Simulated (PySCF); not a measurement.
Geometry relaxation, with input and output: CH₆OSi₂

- system: CH₆OSi₂, multiplicity 3, SMILES C[Si]O[SiH3]
- method: PBE0-D3(BJ)/def2-SVP geometry optimisation, gas phase (PySCF 2.14.0)

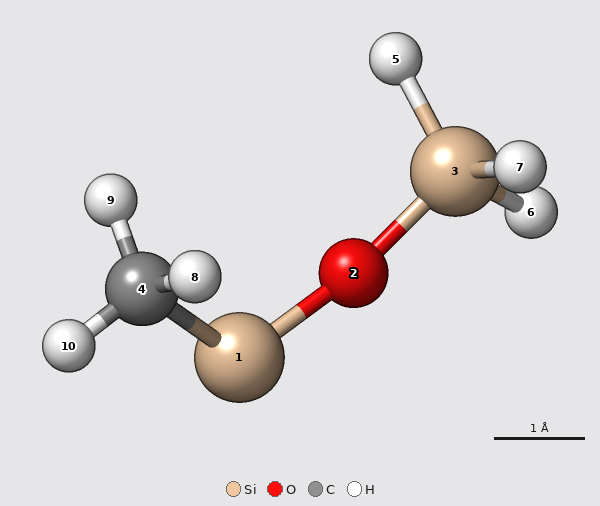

**Figure 1.** The structure as given in the input (ball-and-stick view, seen at a tilt; atoms are numbered from 1 in the order of the input). Bond lengths as drawn: C–H 1.07 to 1.10 Å, C–Si 1.91 Å, H–Si 1.45 to 1.48 Å and O–Si 1.62 to 1.65 Å.

Input:
```
{"job": {"xc": "PBE0", "basis": "def2-SVP", "d3": "d3bj", "grid": 2, "kind": "geom", "shake": 0.01}, "charge": 0, "multiplicity": 3}
Si     1.130162    -0.880807    -0.666945
O      0.887629     0.173968     0.576518
Si     0.281925     1.183902     1.683653
C     -0.424574    -1.168680    -1.737851
H     -0.286564     2.322891     0.976423
H      1.445252     1.552950     2.514569
H     -0.726967     0.470615     2.441311
H     -1.222479    -1.607627    -1.127011
H     -0.822612    -0.226658    -2.122038
H     -0.220220    -1.846139    -2.537155
```

The first line tells a small driver script what to run in PySCF; the rest is the geometry in Å.

Run on 1 CPU thread, shared host.

Run as:
```bash
OMP_NUM_THREADS=1 python <driver script> task.json out
```

Output:
```
step   0  E = -695.24336091  max force = 0.019924
step   1  E = -695.24844931  max force = 0.002635
step   2  E = -695.24859109  max force = 0.001594
step   3  E = -695.24860968  max force = 0.000511
step   4  E = -695.24862293  max force = 0.000780
step   5  E = -695.24865212  max force = 0.001912
step   6  E = -695.24875065  max force = 0.004226
step   7  E = -695.24878383  max force = 0.011685
step   8  E = -695.24902151  max force = 0.006955
step   9  E = -695.24923569  max force = 0.006124
step  10  E = -695.24949942  max force = 0.002455
step  11  E = -695.24975922  max force = 0.002484
step  12  E = -695.24986517  max force = 0.002890
step  13  E = -695.25015346  max force = 0.002013
step  14  E = -695.25034716  max force = 0.001527
step  15  E = -695.25056238  max force = 0.003070
step  16  E = -695.25063340  max force = 0.001962
step  17  E = -695.25065482  max force = 0.000783
step  18  E = -695.25067067  max force = 0.000586
step  19  E = -695.25068117  max force = 0.001134
step  20  E = -695.25071497  max force = 0.002217
step  21  E = -695.25073701  max force = 0.001890
step  22  E = -695.25075353  max force = 0.000484
step  23  E = -695.25075543  max force = 0.000090
optimisation converged
```

Trajectory as extended XYZ (Å, eV, eV/Å), 10 of the 24 frames kept, from step=0 to step=23:
```
10
Properties=species:S:1:pos:R:3:forces:R:3 step=0 energy=-18918.53547
Si    1.1302   -0.8808   -0.6670   -0.2006  -0.1262  -0.3215
O     0.8876    0.1740    0.5765    0.4281  -0.7624  -0.8381
Si    0.2819    1.1839    1.6837    0.6333   0.1304   0.1928
C    -0.4246   -1.1687   -1.7378   -0.2354   0.4409   1.0246
H    -0.2866    2.3229    0.9764   -0.3648   0.7160  -0.1244
H     1.4452    1.5530    2.5146    0.0071   0.3328   0.4037
H    -0.7270    0.4706    2.4413   -0.6828  -0.2303   0.6211
H    -1.2225   -1.6076   -1.1270   -0.0363  -0.1777   0.2309
H    -0.8226   -0.2267   -2.1220    0.1362   0.3240  -0.2457
H    -0.2202   -1.8461   -2.5372    0.3152  -0.6474  -0.9435
10
Properties=species:S:1:pos:R:3:forces:R:3 step=3 energy=-18918.67830
Si    1.0881   -0.8798   -0.6923    0.0147  -0.0074   0.0116
O     0.8623    0.1835    0.5610   -0.0254   0.0101  -0.0263
Si    0.2966    1.2119    1.7169    0.0185  -0.0102   0.0118
C    -0.4259   -1.2274   -1.7851   -0.0161   0.0046   0.0026
H    -0.3104    2.4183    1.0763   -0.0023   0.0006   0.0017
H     1.4249    1.6374    2.5944   -0.0018   0.0043   0.0052
H    -0.7443    0.5333    2.5483    0.0000   0.0039   0.0011
H    -1.2310   -1.6890   -1.1921    0.0050   0.0015  -0.0042
H    -0.7882   -0.2926   -2.2407    0.0015  -0.0018  -0.0021
H    -0.1307   -1.9212   -2.5855    0.0058  -0.0056  -0.0014
10
Properties=species:S:1:pos:R:3:forces:R:3 step=5 energy=-18918.67945
Si    1.0678   -0.8743   -0.6858   -0.0146  -0.0038   0.0255
O     0.8284    0.2042    0.5519   -0.0170   0.0004  -0.0600
Si    0.2975    1.2223    1.7317   -0.0004   0.0043   0.0395
C    -0.4286   -1.2376   -1.8005    0.0983  -0.0130  -0.0182
H    -0.3189    2.4376    1.1180    0.0044   0.0022  -0.0006
H     1.4474    1.6334    2.5887   -0.0039   0.0029  -0.0008
H    -0.7287    0.5429    2.5807    0.0047  -0.0009   0.0015
H    -1.2479   -1.6857   -1.2187   -0.0169   0.0011   0.0092
H    -0.7726   -0.3160   -2.2939   -0.0184   0.0069   0.0057
H    -0.1031   -1.9526   -2.5711   -0.0363  -0.0001  -0.0016
10
Properties=species:S:1:pos:R:3:forces:R:3 step=8 energy=-18918.68950
Si    0.9221   -0.8261   -0.6251   -0.0325  -0.0537   0.0291
O     0.5686    0.3727    0.4674   -0.0391   0.0525  -0.1431
Si    0.2947    1.2863    1.8087   -0.0433   0.0371   0.1493
C    -0.4169   -1.3047   -1.8907    0.3576  -0.0843   0.0228
H    -0.3620    2.5658    1.4081    0.0220  -0.0031  -0.0228
H     1.5817    1.5891    2.5043   -0.0078  -0.0057  -0.0291
H    -0.6103    0.5703    2.7600    0.0167  -0.0223  -0.0045
H    -1.3386   -1.6321   -1.3920   -0.0753   0.0097   0.0318
H    -0.6169   -0.4903   -2.6012   -0.0569   0.0404   0.0097
H     0.0189   -2.1569   -2.4385   -0.1415   0.0294  -0.0430
10
Properties=species:S:1:pos:R:3:forces:R:3 step=10 energy=-18918.70251
Si    0.9124   -0.8303   -0.6035    0.0213  -0.0546   0.0590
O     0.5254    0.4012    0.4428   -0.0558   0.0721  -0.1263
Si    0.2854    1.2914    1.8100   -0.0048  -0.0230   0.0647
C    -0.3974   -1.3129   -1.8907    0.1111  -0.0372   0.0107
H    -0.3736    2.5778    1.4392    0.0040  -0.0042  -0.0060
H     1.5917    1.5796    2.4729    0.0036   0.0057  -0.0014
H    -0.5929    0.5549    2.7703    0.0083  -0.0045   0.0005
H    -1.3386   -1.6019   -1.3995   -0.0136   0.0135   0.0135
H    -0.5757   -0.5006   -2.6111   -0.0188   0.0214   0.0125
H     0.0045   -2.1850   -2.4293   -0.0553   0.0107  -0.0273
10
Properties=species:S:1:pos:R:3:forces:R:3 step=13 energy=-18918.72031
Si    0.9151   -0.8973   -0.5185   -0.0403  -0.0570  -0.0169
O     0.4940    0.4723    0.3339    0.0450   0.0832  -0.0074
Si    0.2772    1.2806    1.7616    0.0086  -0.0165   0.0402
C    -0.3725   -1.3177   -1.8464   -0.1035   0.0616  -0.0057
H    -0.4316    2.5586    1.4675   -0.0121  -0.0076   0.0024
H     1.5949    1.5865    2.3939    0.0084   0.0004  -0.0009
H    -0.5355    0.4639    2.7154    0.0011   0.0024  -0.0031
H    -1.3439   -1.4841   -1.3536    0.0149  -0.0222  -0.0294
H    -0.4610   -0.4693   -2.5434    0.0111  -0.0237  -0.0100
H    -0.0954   -2.2191   -2.4093    0.0670  -0.0206   0.0308
10
Properties=species:S:1:pos:R:3:forces:R:3 step=15 energy=-18918.73143
Si    0.7741   -0.8707   -0.4344   -0.1016   0.0411  -0.0708
O     0.4099    0.6106    0.2650    0.0807  -0.0900  -0.0267
Si    0.2994    1.3049    1.7697   -0.0274   0.0461   0.0624
C    -0.3956   -1.3415   -1.8589    0.1578   0.0035   0.0976
H    -0.4408    2.5902    1.6266   -0.0002  -0.0011  -0.0010
H     1.6598    1.5774    2.3235   -0.0016   0.0021  -0.0101
H    -0.4302    0.4048    2.7154   -0.0017  -0.0054  -0.0062
H    -1.4212   -1.4579   -1.4802   -0.0410  -0.0006  -0.0208
H    -0.3570   -0.5533   -2.6256   -0.0439  -0.0026  -0.0259
H    -0.0570   -2.2903   -2.2999   -0.0211   0.0069   0.0016
10
Properties=species:S:1:pos:R:3:forces:R:3 step=18 energy=-18918.73438
Si    0.7860   -0.8667   -0.4565   -0.0002  -0.0130  -0.0030
O     0.4395    0.5927    0.2848    0.0280   0.0186   0.0117
Si    0.3015    1.3045    1.7796   -0.0095   0.0006  -0.0080
C    -0.3951   -1.3362   -1.8618   -0.0301  -0.0010  -0.0164
H    -0.4441    2.5833    1.6091   -0.0065  -0.0013   0.0045
H     1.6534    1.5934    2.3441    0.0002   0.0011   0.0020
H    -0.4358    0.4096    2.7240   -0.0001  -0.0006   0.0001
H    -1.4207   -1.4567   -1.4795    0.0080  -0.0012   0.0053
H    -0.3808   -0.5608   -2.6434    0.0075  -0.0012   0.0036
H    -0.0627   -2.2888   -2.2992    0.0027  -0.0020   0.0002
10
Properties=species:S:1:pos:R:3:forces:R:3 step=20 energy=-18918.73559
Si    0.7987   -0.8685   -0.4608    0.0390  -0.0321   0.0035
O     0.5059    0.6067    0.2701    0.0068   0.0337   0.0313
Si    0.3101    1.2962    1.7703    0.0013   0.0010  -0.0284
C    -0.4040   -1.3251   -1.8482   -0.1140  -0.0124  -0.0749
H    -0.4839    2.5454    1.5989   -0.0106   0.0009   0.0090
H     1.6392    1.6359    2.3590    0.0019  -0.0009   0.0072
H    -0.4047    0.3586    2.6902   -0.0026   0.0037   0.0018
H    -1.4342   -1.3879   -1.4622    0.0288   0.0019   0.0168
H    -0.3641   -0.5805   -2.6589    0.0275   0.0043   0.0211
H    -0.1218   -2.3064   -2.2572    0.0219  -0.0002   0.0127
10
Properties=species:S:1:pos:R:3:forces:R:3 step=23 energy=-18918.73669
Si    0.8312   -0.8795   -0.4754   -0.0039   0.0016   0.0030
O     0.5788    0.6009    0.2629    0.0046  -0.0010  -0.0022
Si    0.3161    1.2840    1.7553   -0.0009  -0.0002   0.0001
C    -0.4171   -1.3119   -1.8360    0.0008  -0.0016  -0.0006
H    -0.5198    2.5038    1.5664   -0.0001  -0.0001  -0.0002
H     1.6151    1.6708    2.3807    0.0000  -0.0001  -0.0005
H    -0.3908    0.3221    2.6564    0.0002  -0.0003   0.0000
H    -1.4364   -1.3352   -1.4205   -0.0004  -0.0013  -0.0007
H    -0.3642   -0.5745   -2.6517   -0.0015   0.0017   0.0016
H    -0.1716   -2.3062   -2.2369    0.0012   0.0013  -0.0006
```

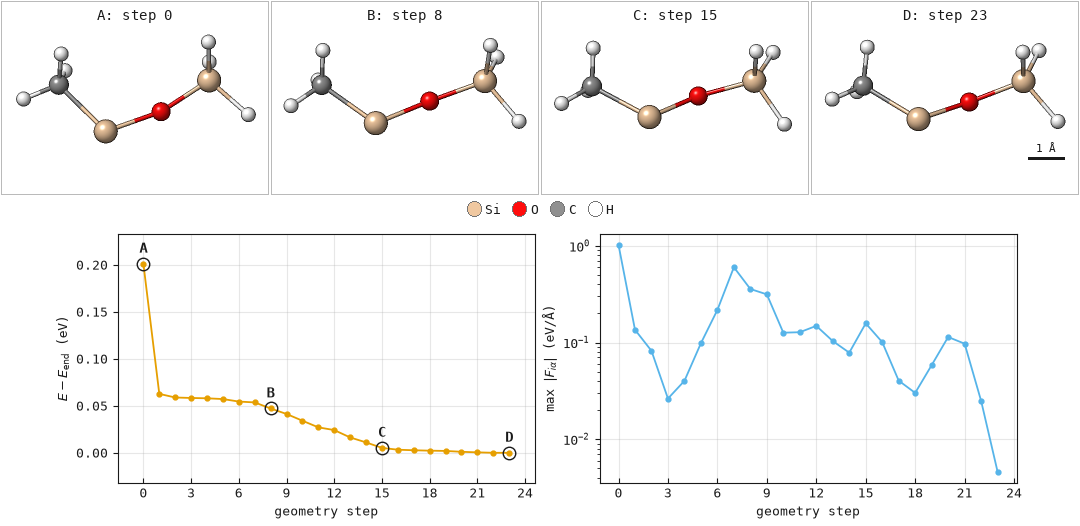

**Figure 2.** Frames of the relaxation (ball-and-stick view, seen at a tilt) above the curves, on which the letters mark them (steps are counted from 0).

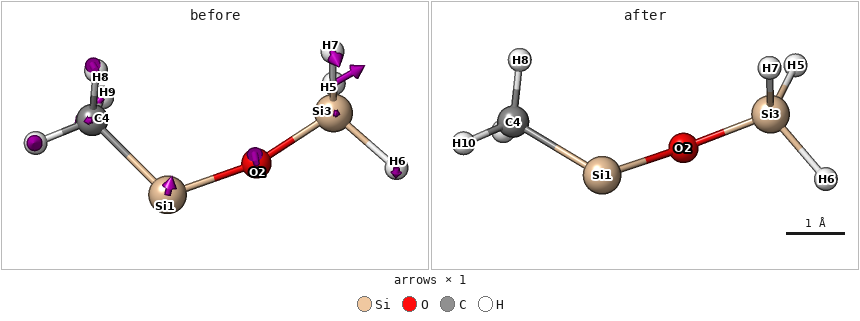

**Figure 3.** Before (left) and after (right) the relaxation, at one scale (ball-and-stick view, seen at a tilt). The pink arrows give the displacements, at true length. The largest move after the best rigid fit is that of H9, 0.78 Å. By element the largest moves are H 0.78 Å, O 0.59 Å, Si 0.36 Å, C 0.16 Å. Distances before and after: Si3–H7 1.449 → 1.496 Å, O2–Si3 1.616 → 1.662 Å, Si3–H5 1.456 → 1.491 Å, C4–H10 1.068 → 1.100 Å. Among the angles that change: Si1–O2–Si3 166.3° → 141.6°, O2–Si3–H6 104.3° → 110.2°, H8–C4–H9 106.0° → 109.8°. After 23 geometry steps the energy has fallen by 0.201 eV. Largest force component: 1 eV/Å at the start, 0.0046 eV/Å at the end. (Atoms are counted from 1 in the order of the input.)

Summary:

| quantity | value |
| --- | --- |
| outcome | converged |
| total energy | −695.250755 hartree |
| ⟨S²⟩ | 2.002 |
| dipole moment | 0.93 D |
| point group | C1 |
| wall time | 2.4 min |
| peak memory | 0.49 GiB |

Hardware: one thread of AMD EPYC 7R43. The machine was shared with other jobs.
